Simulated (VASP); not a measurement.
# A slab model of Pt(110)

Wanted: what it costs to take an electron out of Pt(110), held as cut.

Main program and level: VASP 6.6.1; LDA; plane waves and PAW (Pt).

### Step 1. The starting structure

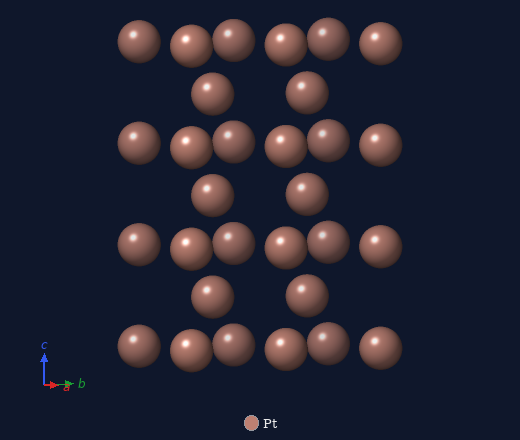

The cell as given, from the side, with the c axis up (platinum pink). 1×2×1 cells are drawn. Some periodic images of atoms are drawn too.

The cell holds 7 atoms: 7 Pt. Its edges and angles: a = 3.920 Å, b = 2.772 Å, c = 26.316 Å, α = 90.0°, β = 90.0°, γ = 90.0°. Vacuum lies along c.

Structure file:

```xyz
7
Lattice="3.9200 0.0000 0.0000 0.0000 2.7719 0.0000 0.0000 0.0000 26.3156" Properties=species:S:1:pos:R:3
Pt    0.0000    0.0000    9.0000
Pt    1.9600    1.3859   10.3859
Pt    0.0000    0.0000   11.7719
Pt    1.9600    1.3859   13.1578
Pt    0.0000    0.0000   14.5437
Pt    1.9600    1.3859   15.9296
Pt    0.0000    0.0000   17.3156
```

### Step 2. Vacuum level and density of states

A static run writes the electrostatic potential without exchange and correlation (LVHAR), which is flat in the vacuum and gives the level to count from. The dipole correction cancels the field that unlike faces would set up across the vacuum.

The input, INCAR:

```
SYSTEM = Pt
PREC = Normal
ENCUT = 300
EDIFF = 1E-06
NELM = 120
ISMEAR = -1
SIGMA = 0.1
LREAL = .FALSE.
ALGO = Fast
GGA = CA
NBANDS = 54
LORBIT = 11
LWAVE = .FALSE.
LCHARG = .TRUE.
IDIPOL = 3
LDIPOL = .TRUE.
DIPOL = 0.5 0.5 0.5
LVHAR = .TRUE.
LVACPOTAV = .TRUE.
LELF = .TRUE.
NEDOS = 1500
```

The input, POSCAR:

```
Pt
1.0
    3.9200000000      0.0000000000      0.0000000000
    0.0000000000      2.7718585823      0.0000000000
    0.0000000000      0.0000000000     26.3155757468
Pt
7
Direct
    0.0000000000      0.0000000000      0.3420027776
    0.5000000000      0.5000000000      0.3946685184
    0.0000000000      0.0000000000      0.4473342592
    0.5000000000      0.5000000000      0.5000000000
    0.0000000000      0.0000000000      0.5526657408
    0.5000000000      0.5000000000      0.6053314816
    0.0000000000      0.0000000000      0.6579972224
```

The input, KPOINTS:

```
Automatic mesh
0
Gamma
11 15 1
0 0 0
```

The input, KPOINTS_OPT:

```
Line mode
14
Line-mode
Reciprocal
  0.00000000   0.00000000   0.00000000 GAMMA
 -0.50000000   0.00000000   0.00000000 X

 -0.50000000   0.00000000   0.00000000 X
 -0.50000000  -0.50000000   0.00000000 S

 -0.50000000  -0.50000000   0.00000000 S
  0.00000000  -0.50000000   0.00000000 Y

  0.00000000  -0.50000000   0.00000000 Y
  0.00000000   0.00000000   0.00000000 GAMMA

  0.00000000   0.00000000   0.00000000 GAMMA
 -0.50000000  -0.50000000   0.00000000 S
```

Potentials, in the order of the species: Pt (LDA family, release 64).

On the command line:

```bash
$ mpirun -np 2 vasp_std
```

Log:

```text
[banner, memory and clock lines left out]
running    2 mpi-ranks, on    1 nodes
 distrk:  each k-point on    2 cores,    1 groups
 distr:  one band on    1 cores,    2 groups

 POSCAR found type information on POSCAR Pt
 POSCAR found :  1 types and       7 ions
 LDA part: xc-table for (Slater(with rela. corr.)+CA(PZ))
 , standard interpolation
 POSCAR, INCAR and KPOINTS ok, starting setup
 FFT: planning ... GRIDC
 FFT: planning ... GRID_SOFT
 FFT: planning ... GRID
 WAVECAR not read
 entering main loop
       N       E                     dE             d eps       ncg     rms          rms(c)
DAV:   1     0.324754849501E+03    0.32475E+03   -0.23161E+04  5288   0.717E+02
DAV:   2    -0.360914288962E+02   -0.36085E+03   -0.33359E+03  6318   0.199E+02
DAV:   3    -0.519517953919E+02   -0.15860E+02   -0.15242E+02  5958   0.406E+01
DAV:   4    -0.522129377288E+02   -0.26114E+00   -0.26082E+00  6188   0.553E+00
DAV:   5    -0.522185257040E+02   -0.55880E-02   -0.55872E-02  6040   0.791E-01    0.300E+01
RMM:   6    -0.527074144919E+02   -0.48889E+00   -0.71917E+00  5777   0.107E+01    0.272E+01
RMM:   7    -0.561794718047E+02   -0.34721E+01   -0.87689E+00  6189   0.956E+00    0.222E+01
RMM:   8    -0.534138421516E+02    0.27656E+01   -0.55347E+00  5536   0.817E+00    0.158E+01
RMM:   9    -0.495870830793E+02    0.38268E+01   -0.28104E+00  5348   0.594E+00    0.594E+00
RMM:  10    -0.493370667239E+02    0.25002E+00   -0.12435E+00  5526   0.368E+00    0.510E+00
RMM:  11    -0.491769401910E+02    0.16013E+00   -0.27802E-01  5597   0.188E+00    0.283E+00
RMM:  12    -0.491802817988E+02   -0.33416E-02   -0.86037E-02  5355   0.102E+00    0.212E+00
RMM:  13    -0.491380665377E+02    0.42215E-01   -0.23335E-02  5703   0.563E-01    0.589E-01
RMM:  14    -0.491356958673E+02    0.23707E-02   -0.52792E-03  5916   0.229E-01    0.511E-01
RMM:  15    -0.491340346077E+02    0.16613E-02   -0.72310E-04  6004   0.820E-02    0.277E-01
RMM:  16    -0.491333275048E+02    0.70710E-03   -0.63454E-04  6083   0.698E-02    0.589E-02
RMM:  17    -0.491334167327E+02   -0.89228E-04   -0.66999E-05  6047   0.295E-02    0.721E-02
RMM:  18    -0.491334441942E+02   -0.27462E-04   -0.61357E-05  6213   0.229E-02    0.263E-02
RMM:  19    -0.491335136119E+02   -0.69418E-04   -0.12219E-05  5756   0.962E-03    0.229E-02
RMM:  20    -0.491335607262E+02   -0.47114E-04   -0.65351E-06  5382   0.719E-03    0.932E-03
RMM:  21    -0.491335866618E+02   -0.25936E-04   -0.26483E-06  4988   0.527E-03    0.106E-02
RMM:  22    -0.491336009200E+02   -0.14258E-04   -0.14901E-06  4823   0.285E-03    0.414E-03
RMM:  23    -0.491336057724E+02   -0.48524E-05   -0.32114E-07  4232   0.149E-03    0.122E-03
RMM:  24    -0.491336084665E+02   -0.26942E-05   -0.13313E-07  3532   0.108E-03    0.185E-03
RMM:  25    -0.491336094884E+02   -0.10218E-05   -0.66573E-08  3492   0.993E-04    0.737E-04
RMM:  26    -0.491336099939E+02   -0.50552E-06   -0.21809E-08  2852   0.737E-04
|                                                                             |
|           W    W    AA    RRRRR   N    N  II  N    N   GGGG   !!!           |
|           W    W   A  A   R    R  NN   N  II  NN   N  G    G  !!!           |
|           W    W  A    A  R    R  N N  N  II  N N  N  G       !!!           |
|           W WW W  AAAAAA  RRRRR   N  N N  II  N  N N  G  GGG   !            |
|           WW  WW  A    A  R   R   N   NN  II  N   NN  G    G                |
|           W    W  A    A  R    R  N    N  II  N    N   GGGG   !!!           |
|                                                                             |
|     Did not find any points to average over, which means that no vacuum     |
|     field-free region was found. Please increase the size of  your cell     |
|     in the dimension of the dipole correction to obtain accurate            |
|     workfunction values.                                                    |
|                                                                             |

   1 F= -.49133610E+02 E0= -.48920848E+02  d E =-.425523E+00
 Start KPOINTS_OPT (optional k-point list driver)
k-point batch [1-48\70]
       N       E                     dE             ncg
DAV:   1     0.878612093108E+04   -0.64099E+05     5368
DAV:   2    -0.825117306918E+04   -0.17037E+05     6430
DAV:   3    -0.896893795755E+04   -0.71776E+03     5960
DAV:   4    -0.898104559379E+04   -0.12108E+02     6308
DAV:   5    -0.898130892146E+04   -0.26333E+00     6022
DAV:   6    -0.898131956931E+04   -0.10648E-01     6506
DAV:   7    -0.898131999280E+04   -0.42349E-03     5788
DAV:   8    -0.898132001349E+04   -0.20688E-04     5310
DAV:   9    -0.898132001444E+04   -0.95007E-06     3686
k-point batch [49-70\70]
       N       E                     dE             ncg
DAV:   1     0.590640318806E+05   -0.15514E+05     2424
DAV:   2     0.509664650961E+05   -0.80976E+04     2824
DAV:   3     0.506452919194E+05   -0.32117E+03     2722
DAV:   4     0.506400783424E+05   -0.52136E+01     2968
DAV:   5     0.506399759246E+05   -0.10242E+00     2762
DAV:   6     0.506399719707E+05   -0.39539E-02     3022
DAV:   7     0.506399718168E+05   -0.15381E-03     2652
DAV:   8     0.506399718098E+05   -0.70053E-05     2342
DAV:   9     0.506399718095E+05   -0.31028E-06     1560
```

The job ended after 4.1 min (2 MPI ranks of AMD EPYC 7R43, shared host; peak memory 0.55 GiB; 8.2 min of CPU time).

Lines that name or quote the potential files are left out of all logs, and their timing lines are given in words.

Parts of OUTCAR (step 2):

```text
ion  position               nearest neighbor table
   1  0.000  0.000  0.342-   2 2.77   2 2.77   2 2.77   2 2.77   3 2.77
   2  0.500  0.500  0.395-   3 2.77   3 2.77   3 2.77   3 2.77   1 2.77   1 2.77   1 2.77   1 2.77
                             4 2.77
   3  0.000  0.000  0.447-   2 2.77   2 2.77   2 2.77   2 2.77   4 2.77   4 2.77   4 2.77   4 2.77
                             1 2.77   5 2.77
   4  0.500  0.500  0.500-   3 2.77   5 2.77   3 2.77   5 2.77   3 2.77   5 2.77   3 2.77   5 2.77
                             2 2.77   6 2.77
   5  0.000  0.000  0.553-   6 2.77   6 2.77   6 2.77   6 2.77   4 2.77   4 2.77   4 2.77   4 2.77
                             7 2.77   3 2.77
   6  0.500  0.500  0.605-   5 2.77   5 2.77   5 2.77   5 2.77   7 2.77   7 2.77   7 2.77   7 2.77
                             4 2.77
   7  0.000  0.000  0.658-   6 2.77   6 2.77   6 2.77   6 2.77   5 2.77

  LATTYP: Found a simple orthorhombic cell.
 ALAT       =     2.7718585823
 B/A-ratio  =     1.4142135623
 C/A-ratio  =     9.4938377863

 Subroutine GETGRP returns: Found  8 space group operations
 (whereof  8 operations were pure point group operations)

The static configuration has the point symmetry D_2h.

 Found     48 irreducible k-points:

   k-points           NKPTS =     48   k-points in BZ     NKDIM =     48   number of bands    NBANDS=     54

   dimension x,y,z NGX =    18 NGY =   12 NGZ =  112
   dimension x,y,z NGXF=    36 NGYF=   24 NGZF=  224

   ENCUT  =  300.0 eV  22.05 Ry    4.70 a.u.   5.54  3.91 37.16*2*pi/ulx,y,z

   NELECT =      70.0000    total number of electrons

 k-points in reciprocal lattice and weights: Automatic mesh
   0.00000000  0.00000000  0.00000000       0.006
   0.09090909  0.00000000  0.00000000       0.012
   0.18181818  0.00000000  0.00000000       0.012
   0.27272727  0.00000000  0.00000000       0.012
   0.36363636  0.00000000  0.00000000       0.012
   0.45454545  0.00000000  0.00000000       0.012
   0.00000000  0.06666667  0.00000000       0.012
   0.09090909  0.06666667  0.00000000       0.024
   0.18181818  0.06666667  0.00000000       0.024
[...]
0.36363636  0.46666667  0.00000000       0.024
   0.45454545  0.46666667  0.00000000       0.024

 dipolmoment           0.000000      0.000000     -0.000000 electrons x Angstroem

 average (electrostatic) potential at core
       1 -72.7810       2 -73.5353       3 -73.7331       4 -73.6015       5 -73.7331
       6 -73.5353       7 -72.7810

 E-fermi :   0.5187

 k-point     1 :       0.0000    0.0000    0.0000
  band No.  band energies     occupation
    ...
     32      -0.2024      1.99852
     33       0.0477      1.98216
     34       0.0489      1.98195
     35       0.4055      1.51249
     36       0.4756      1.21239
     37       0.7001      0.28037
     38       0.7002      0.28019
     39       0.9630      0.02326
     40       2.3590      0.00000
     41       3.6153      0.00000
    ...

 k-point     2 :       0.0909    0.0000    0.0000
  band No.  band energies     occupation
    ...
     32      -0.1787      1.99813
     33      -0.1043      1.99607
     34       0.2563      1.86479
     35       0.2815      1.82945
     36       0.4274      1.42752
     37       0.7023      0.27514
     38       0.7446      0.18932
     39       0.8899      0.04770
     40       2.3534      0.00000
     41       3.0583      0.00000
    ...

 k-point     3 :       0.1818    0.0000    0.0000
  band No.  band energies     occupation
    ...
     32      -0.2314      1.99890
     33      -0.1248      1.99680
     34      -0.0205      1.99094
     35       0.3796      1.60173
     36       0.4691      1.24328
     37       0.7126      0.25171
     38       0.7245      0.22655
     39       0.7838      0.13192
     40       1.8467      0.00000
     41       2.4370      0.00000
    ...

  Total       -8.7897377    -11.7569014     -6.0870984     -0.0000000      0.0000000      0.0000000
  in kB      -49.2511625    -65.8769443    -34.1075791     -0.0000000      0.0000000      0.0000000
  external PRESSURE =     -49.7452286 kB  Pullay stress =       0.0000000 kB

  energy-cutoff  :      300.00
  volume of cell :      285.94
      direct lattice vectors                 reciprocal lattice vectors
     3.920000000  0.000000000  0.000000000     0.255102041  0.000000000  0.000000000
     0.000000000  2.771858582  0.000000000     0.000000000  0.360768766  0.000000000
     0.000000000  0.000000000 26.315575747     0.000000000  0.000000000  0.038000309

 POSITION                                       TOTAL-FORCE (eV/Angst)
 -----------------------------------------------------------------------------------
      0.00000      0.00000      9.00000         0.000000     -0.000000      1.320334
      1.96000      1.38593     10.38593         0.000000     -0.000000     -0.961412
      0.00000      0.00000     11.77186        -0.000000      0.000000     -0.024401
      1.96000      1.38593     13.15779         0.000000     -0.000000      0.000000
      0.00000      0.00000     14.54372        -0.000000     -0.000000      0.024401
      1.96000      1.38593     15.92965         0.000000     -0.000000      0.961412
      0.00000      0.00000     17.31558         0.000000     -0.000000     -1.320334
 -----------------------------------------------------------------------------------
    total drift:                                0.000000      0.000000      0.000000

  FREE ENERGIE OF THE ION-ELECTRON SYSTEM (eV)
  ---------------------------------------------------
  free  energy   TOTEN  =       -49.1336099939 eV

  energy  without entropy=      -48.7080867423  energy(sigma->0) =      -48.92084837

 vacuum level on the upper side and lower side of the slab         6.135         6.135

 total charge
# of ion       s       p       d       tot
------------------------------------------
    1        0.609   0.356   8.057   9.022
    2        0.634   0.572   8.001   9.207
    3        0.640   0.612   8.023   9.275
    4        0.641   0.606   8.055   9.301
    5        0.640   0.612   8.023   9.275
    6        0.634   0.572   8.001   9.207
    7        0.609   0.356   8.057   9.022
--------------------------------------------------
tot          4.407   3.684  56.217  64.308

[... 3 further parts left out ...]
```

This step gave:

```yaml
electronic_cycles: 26
electrons: 70
free_energy_toten: -49.13 eV
energy_at_zero_smearing: -48.92 eV
fermi_energy: 0.5187 eV
metallic: yes
dos_at_the_fermi_level: 13.41 states/eV/cell
dipole_moment: 0, 0, 0 e·Å
vacuum_levels: 6.135, 6.135 eV
work_functions_of_the_upper_and_lower_face: 5.616, 5.616 eV
```

Electronic bands along the path, in eV, zero at the Fermi level; # counts the bands kept:

```csv
point,#33,#34,#35,#36,#37,#38,#39,#40
Γ,-0.47,-0.47,-0.11,-0.04,0.18,0.18,0.44,1.84
X,-0.33,-0.28,-0.23,-0.03,0.02,0.06,0.12,0.18
S,0.13,0.29,0.30,0.88,1.13,3.28,3.56,5.53
Y,0.29,0.30,0.40,1.93,1.97,2.09,2.37,2.37
Γ,-0.47,-0.47,-0.11,-0.04,0.18,0.18,0.44,1.84
S,0.13,0.29,0.30,0.88,1.13,3.28,3.56,5.53
```

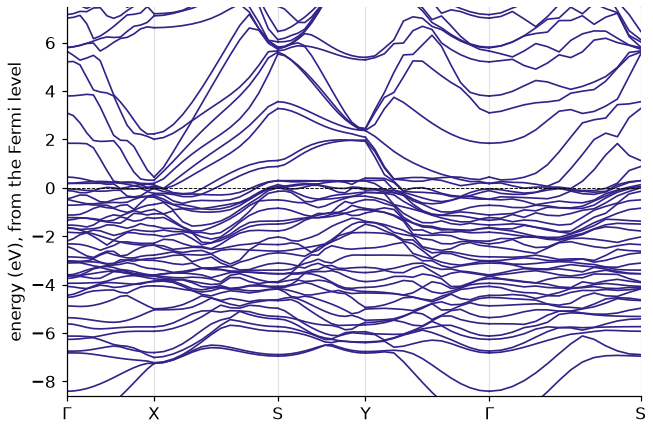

Electronic bands along the path.

The density of states has structure finer than the step of the table below, so its rows give means over 2 eV, whole bins alone (the curve runs from -10.8 to 7.94 eV). Peaks (eV: height): total -4.1: 12.1, -3.4: 14.1, -1.9: 11.4, -0.1: 14.0; Pt s -6.8: 1.41, 3.8: 0.444, 5.9: 0.852, 7.6: 0.705; Pt p -4.2: 0.828, -3.4: 0.883, 3.8: 0.858, 7.6: 0.856; Pt d -3.4: 11.9, -1.9: 10.0, -0.1: 12.9.

Means over bins of 0.077 eV. Density of states against energy, zero at the Fermi level; means over each step; values in states/eV/cell:

```csv
energy (eV),total,Pt s,Pt p,Pt d
-8,1.04,0.566,0.0946,0.215
-6,6.78,0.959,0.400,4.74
-4,10.8,0.324,0.702,8.94
-2,10.0,0.168,0.479,8.66
0,9.04,0.202,0.301,7.96
2,2.22,0.313,0.487,1.00
4,2.08,0.347,0.606,0.646
6,3.11,0.577,0.570,0.546
```

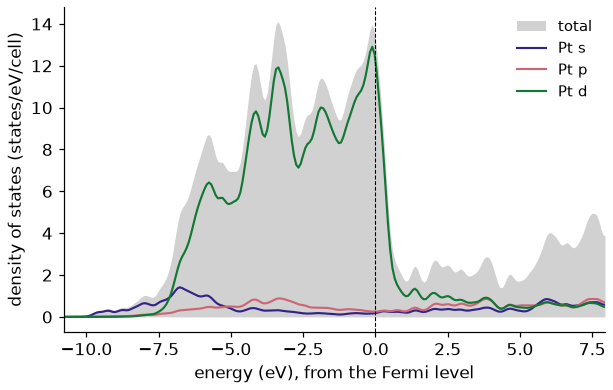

Density of states, plotted against energy.

The planar average of the electrostatic potential oscillates, so the rows of the table below give means over windows of 1.41 Å about each position, cut where the curve ends. Its maxima inside the range that stand out by 2 % of the span (Å: eV): 9.6: -9.34, 11.0: -9.95, 12.5: -9.97, 13.9: -9.97, 15.3: -9.95, 16.7: -9.34. Its minima: 9.0: -11.5, 10.5: -12.4, 11.7: -12.6, 13.2: -12.7, 14.6: -12.6, 15.9: -12.4, 17.3: -11.5.

Zero at the Fermi level. Table of planar average of the electrostatic potential by height; means over each step:

```csv
height (Å),planar average of the electrostatic potential (eV)
0.70,5.63
2.11,5.63
3.52,5.62
4.93,5.62
6.34,5.58
7.75,2.90
9.16,-9.74
10.57,-11.0
11.98,-11.2
13.39,-11.2
14.80,-11.2
16.21,-10.8
17.62,-6.75
19.03,4.98
20.44,5.61
21.85,5.62
23.26,5.63
24.67,5.63
26.08,5.63
```

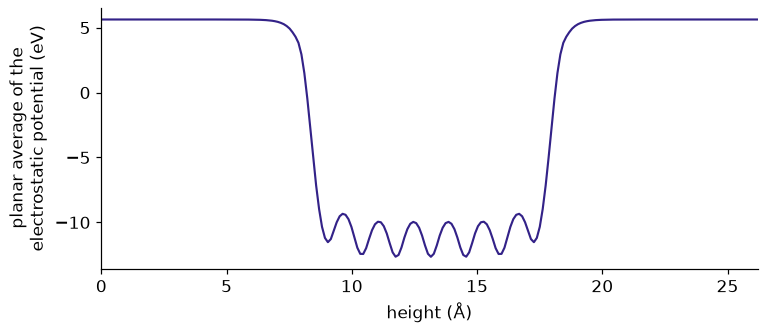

Planar average of the electrostatic potential against height.

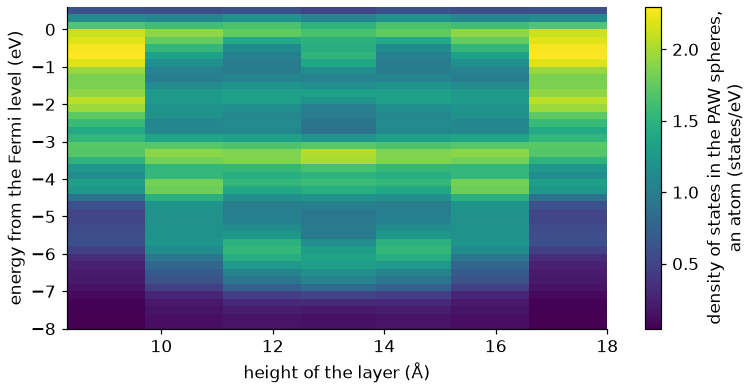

Density of states in the PAW spheres, an atom over height of the layer and energy from the Fermi level.

Force by atom:

```csv
atom,x (eV/Å),y (eV/Å),z (eV/Å),size
Pt1,0.00,0.00,1.32,1.32
Pt2,0.00,0.00,-0.96,0.96
Pt3,0.00,0.00,-0.02,0.02
Pt4,0.00,0.00,0.00,0.00
Pt5,0.00,0.00,0.02,0.02
Pt6,0.00,0.00,0.96,0.96
Pt7,0.00,0.00,-1.32,1.32
```

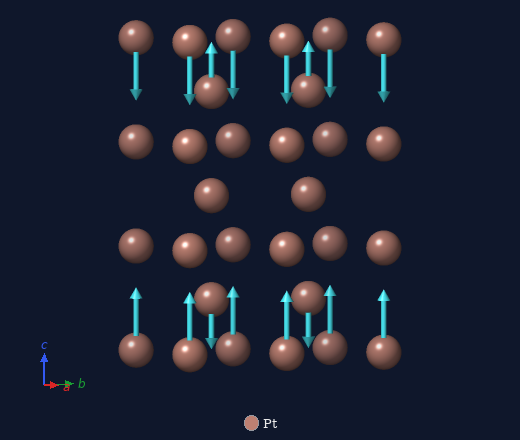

Force as arrows, the longest 1.32 eV/Å. 1×2×1 cells are drawn. Some periodic images of atoms are drawn too.

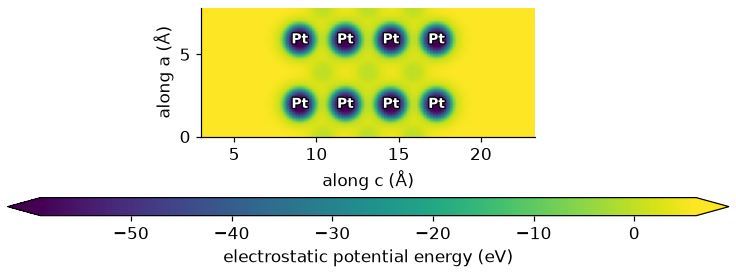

Electrostatic potential energy in the ca plane at fractional y = 0.000, with atoms of Pt within 0.2 Å of it. With pseudopotentials it is smooth inside the atoms' cores, unlike the true potential. The map starts off the cell's origin, so that atoms lie inside it. The far vacuum is left out of the map.

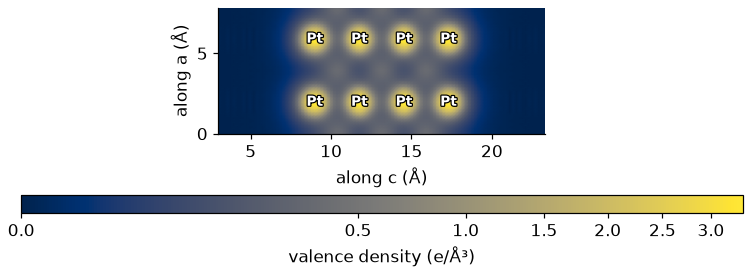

Valence density in the ca plane at fractional y = 0.000, with atoms of Pt within 0.2 Å of it. It is the smooth field of the valence electrons, not physical close to the nuclei. The map starts off the cell's origin, so that atoms lie inside it. The colour scale is stretched toward low values. The far vacuum is left out of the map.

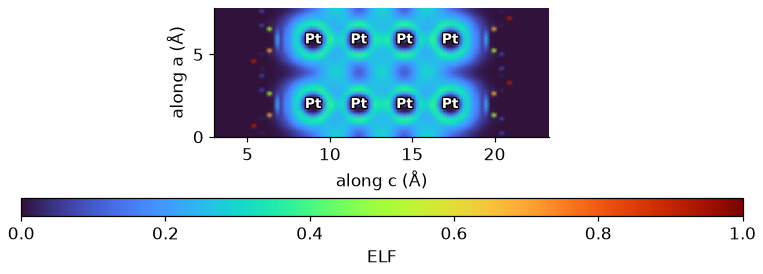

ELF in the ca plane at fractional y = 0.000, with atoms of Pt within 0.2 Å of it. It is the smooth field of the valence electrons, not physical close to the nuclei. The map starts off the cell's origin, so that atoms lie inside it. The far vacuum is left out of the map.

The map of layer states is cut here 0.5 eV above the Fermi level, so it leaves out the states above that.

The vacuum level lies 5.62 eV above the Fermi level at the upper face; both faces agree, as the slab has next to no dipole.

The program found no field-free point at its default tolerance, but its printed level agrees with the flat part of the planar average.

On this mesh the fine structure of the density of states is sampling noise, and high empty states may be cut by the number of bands.

### Step 3. Putting the energies together

This step: slab, LDA; plane waves and PAW (VASP 6.6.1).

Derived from the runs above.

### Step 4. Outcome

| Item | Value |
| --- | --- |
| work function of the clean slab | 5.62 eV |

**Reading.** The work function is 5.62 eV at both faces. Spin-orbit coupling is left out, which matters for the heavy elements here. No atom was relaxed. The cell in the plane was kept as given and was not relaxed here.

[Lines on the potential files, build, host, timing and source positions are cut from VASP's logs without a mark.]

[Logs are printed without paths, hosts, clocks, repeated set-up lines and the standing remarks that a program may print on its own settings, such as how far it seeks lower states.]

[Hosts, paths, dates, database ids (printed as entryN), source tags and the programs' standing remarks are cut or masked in the printed files.]

[Runs that stopped without an error message from VASP are left out.]

[In band tables of VASP the shares of atoms and orbitals are scaled to a sum of 1 inside the atoms' spheres.]
